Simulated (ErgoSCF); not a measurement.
**H3S+ (sulfonium): a first try and a second**

Wanted: the vertical excitations of H3S+ (sulfonium), BHLYP/6-31+G* (spherical functions).

The calculation is run with ErgoSCF 3.8.

3 further runs of the same task are left out: 2 that didn't finish, 1 set aside as unsound or not needed.

### Step 1. Starting point

H3S+ has 4 atoms, charge +1, and is taken as a singlet. As SMILES, `[SH3+]`. The shape is that of a GFN2-xTB optimisation.

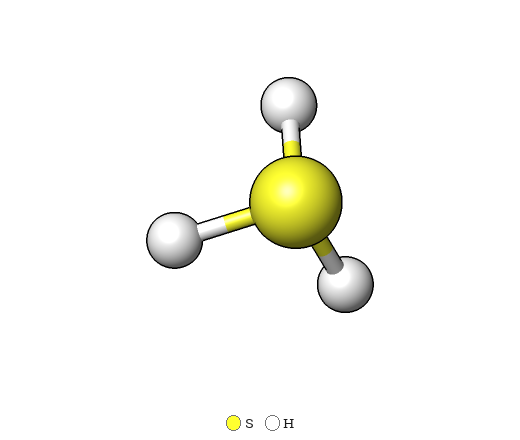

Viewed from a chosen angle; sulfur yellow, hydrogen white.

### Step 2. First attempt

Contents of job.ego:

```
# H3S
set_nthreads(1)
molecule_inline Angstrom
S  0.301620 -0.100910 -0.445950
H  0.848020 0.280920 0.734350
H  -0.494150 -1.037930 0.125030
H  -0.655500 0.857920 -0.413440
EOF
basis = "6-31+G*"
XC.type = "GC2"
charge = 1
J_K.threshold_2el_J = 0.01
scf.output_mulliken_pop = 1
J_K.threshold_2el_K = 0.01
tmpdir = "."
scf.max_number_of_iterations = 95
lr.max_iterations = 30
scf.convergence_threshold = 1e-06
get_excited_state "BHandHLYP" 3
```

The basis set 6-31+G* is read from a file made from the Basis Set Exchange's data (not shown).

Run with:

```
$ ergo job.ego
```

Output:

```text
INMA ERGO version 3.8
[... 37 lines left out ...]
INDE PURIFICATION CONVERGED after 39 iterations
[... 26 lines left out ...]
INDE PURIFICATION CONVERGED after 31 iterations
[... 26 lines left out ...]
INDE PURIFICATION CONVERGED after 31 iterations
[... 30 lines left out ...]
INDE PURIFICATION CONVERGED after 30 iterations
[... 33 lines left out ...]
INDE PURIFICATION CONVERGED after 29 iterations
[... 32 lines left out ...]
INDE PURIFICATION CONVERGED after 29 iterations
[... 32 lines left out ...]
INDE PURIFICATION CONVERGED after 29 iterations
[... 25 lines left out ...]
ERIN error in get_basis_func_pair_list
ERMA error in compute_J_by_boxes_nosymm
ERMA Error encountered: E[2]*x failed
```

The script printed:

```text
Inline main molecule with 4 atoms.
Step  1: ssize:   6 |r|=       3.1292 shift=  0.432003
Step  2: ssize:  12 |r|=      3.89828 shift=  0.388857
Step  3: ssize:  18 |r|=      6.28279 shift=  0.138586
Step  4: ssize:  24 |r|=         -nan shift=  0.000000
```

It took 19 s on 1 thread of Intel Xeon at 2.50GHz (Skylake/Cascade Lake), shared host; peak memory 0.27 GiB.

### Step 3. Reading the log

The run stopped without converging.

The log says `ERMA Error encountered: E[2]*x failed`. What is wrong: the screening of the two-electron integrals is far too loose. The sound input differs in these keys, not all of which need be the cause: threshold j 1e-12 in place of 0.01; threshold k 1e-12 in place of 0.01.

### Step 4. Second attempt

Contents of run.inp:

```
set_nthreads(1)
molecule_inline Angstrom
S  0.301620 -0.100910 -0.445950
H  0.848020 0.280920 0.734350
H  -0.494150 -1.037930 0.125030
H  -0.655500 0.857920 -0.413440
EOF
basis = "6-31+G*"
scf.convergence_threshold = 1e-06
lr.max_iterations = 30
scf.max_number_of_iterations = 80
scf.output_mulliken_pop = 1
XC.type = "GC2"
charge = 1
tmpdir = "."
get_excited_state "BHandHLYP" 3
```

The basis set 6-31+G* is read from a file made from the Basis Set Exchange's data (not shown).

Run with:

```
$ ergo run.inp
```

Output:

```text
[...]
INDF Weighted mixed functional:
[...]
INSC Energy   1 =       -201.04144615597
[...]
INDE PURIFICATION CONVERGED after 24 iterations
[...]
INDE PURIFICATION CONVERGED after 35 iterations
[...]
INDE PURIFICATION CONVERGED after 25 iterations
[...]
INDE PURIFICATION CONVERGED after 25 iterations
[...]
INDE E(LUMO) - E(HOMO) <=          0.54946188189 =         14.95161956699 eV
[...]
INSC Energy  10 =       -399.63341450079  ( diff     -0.000000000616240 )
[...]
RESC CONVERGED after  10 iterations.
RESC FINAL ENERGY:       -399.63341450079
[...]
INSC SCF: dipole_moment_x [atomic units] =       0.05156929
INSC SCF: dipole_moment_y [atomic units] =      -0.01725604
INSC SCF: dipole_moment_z [atomic units] =      -0.07616158
[...]
```

On the terminal:

```text
Inline main molecule with 4 atoms.
Step  1: ssize:   6 |r|=     0.207591 shift=  0.390806
Step  2: ssize:  12 |r|=    0.0570139 shift=  0.372028
Step  3: ssize:  18 |r|=    0.0213253 shift=  0.369505
Step  4: ssize:  24 |r|=   0.00602788 shift=  0.369092
Step  5: ssize:  30 |r|=   0.00159808 shift=  0.369072
Step  6: ssize:  36 |r|=  0.000917592 shift=  0.393294
STATE 1 TRANSITION MOMENT:             -0.35142 ENERGY            10.042884 eV
STATE 2 TRANSITION MOMENT:            -0.374941 ENERGY            10.043503 eV
STATE 3 TRANSITION MOMENT:             0.363215 ENERGY            10.702056 eV
STATE 1 TRANSITION MOMENT:            -0.490085 ENERGY            10.042884 eV
STATE 2 TRANSITION MOMENT:              0.35552 ENERGY            10.043503 eV
STATE 3 TRANSITION MOMENT:            -0.121926 ENERGY            10.702056 eV
STATE 1 TRANSITION MOMENT:            -0.126792 ENERGY            10.042884 eV
STATE 2 TRANSITION MOMENT:            -0.335568 ENERGY            10.043503 eV
STATE 3 TRANSITION MOMENT:            -0.535738 ENERGY            10.702056 eV
Eigenvalue  1:     0.369069195 Tran.Mom.:     0.616242473
Eigenvalue  2:     0.369091942 Tran.Mom.:     0.616100998
Eigenvalue  3:     0.393293318 Tran.Mom.:     0.658639769
```

Wall time 9.6 s (1 thread of Intel Xeon at 2.50GHz (Skylake/Cascade Lake), shared host); peak memory 0.27 GiB.

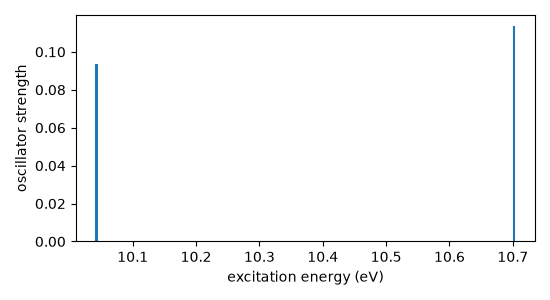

Vertical excitations as sticks.

The roots found:

| excited state | energy (eV) | strength |
| --- | --- | --- |
| 1 | 10.043 | 0.0934 |
| 2 | 10.043 | 0.0934 |
| 3 | 10.702 | 0.1137 |

### Step 5. What came out

Level: BHLYP/6-31+G* (spherical functions).

```
                quantity          value
            total energy  -399.63341 Eh
lowest excitation energy       10.04 eV
```

In words: The brightest of the 3 transitions from the ground state lies at 10.04 eV (123 nm, f = 0.187, degenerate roots summed).
